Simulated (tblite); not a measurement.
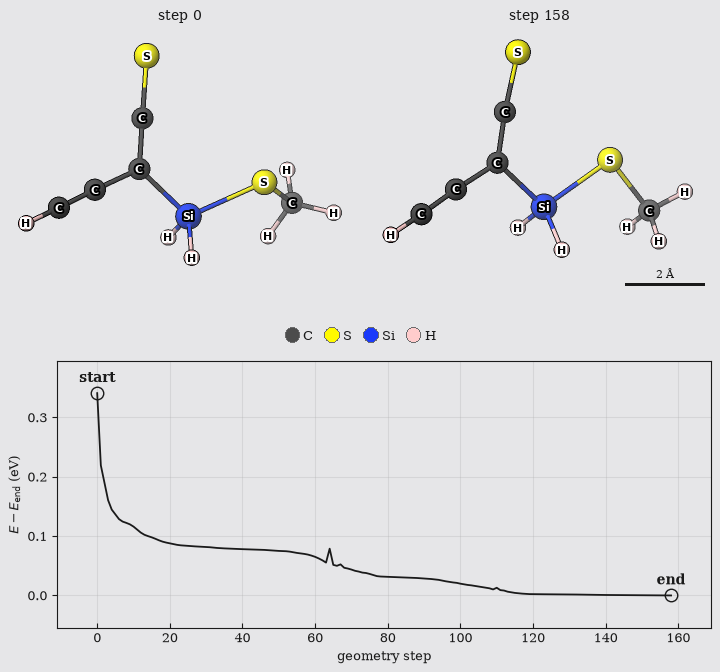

First and last geometry of a relaxation of C₅H₆S₂Si, with the history of the run. Style: ball-and-stick. Shown at a tilt.

Theory: GFN2-xTB geometry optimisation, gas phase (tblite 0.8.0). 

Q: Read the history and describe the run.

A: It converged. The largest moves after the best rigid fit, 1.53 Å, are those of H atoms. By element the largest moves are H 1.53 Å, S 0.91 Å, Si 0.41 Å, C 0.34 Å. Some distances before and after: C–Si 1.834 → 1.891 Å, C–S 1.606 → 1.553 Å, C–C 1.439 → 1.404 Å, C–H 1.114 → 1.085 Å. Among the angles between lasting bonds that change: Si–S–C 110.2° → 99.0°, C–C–C 119.2° → 125.2°, C–Si–S 113.1° → 107.4°. Among other motions, groups turn about S–Si by about 50°, C–S by about 45°. The energy falls by 0.341 eV in 158 geometry steps.

| step | E − E(0), eV |
| --- | --- |
| 0 | 0.0000 |
| 1 | -0.1217 |
| 2 | -0.1510 |
| 3 | -0.1804 |
| 4 | -0.1963 |
| 5 | -0.2044 |
| 6 | -0.2123 |
| 7 | -0.2165 |
| 8 | -0.2187 |
| 9 | -0.2211 |
| 10 | -0.2249 |
| 18 | -0.2503 |
| 26 | -0.2579 |
| 33 | -0.2609 |
| 41 | -0.2632 |
| 49 | -0.2657 |
| 57 | -0.2710 |
| 65 | -0.2895 |
| 72 | -0.3007 |
| 80 | -0.3096 |
| 88 | -0.3116 |
| 96 | -0.3172 |
| 103 | -0.3240 |
| 111 | -0.3320 |
| 119 | -0.3387 |
| 127 | -0.3391 |
| 135 | -0.3398 |
| 142 | -0.3403 |
| 150 | -0.3406 |
| 158 | -0.3410 |

The GFN2-xTB geometry optimisation behind this (14 atoms in its input) took 2.4 s (wall time) on one thread of Arm Neoverse N1, with a peak memory of 0.18 GiB. The host was shared, so the time is rough.
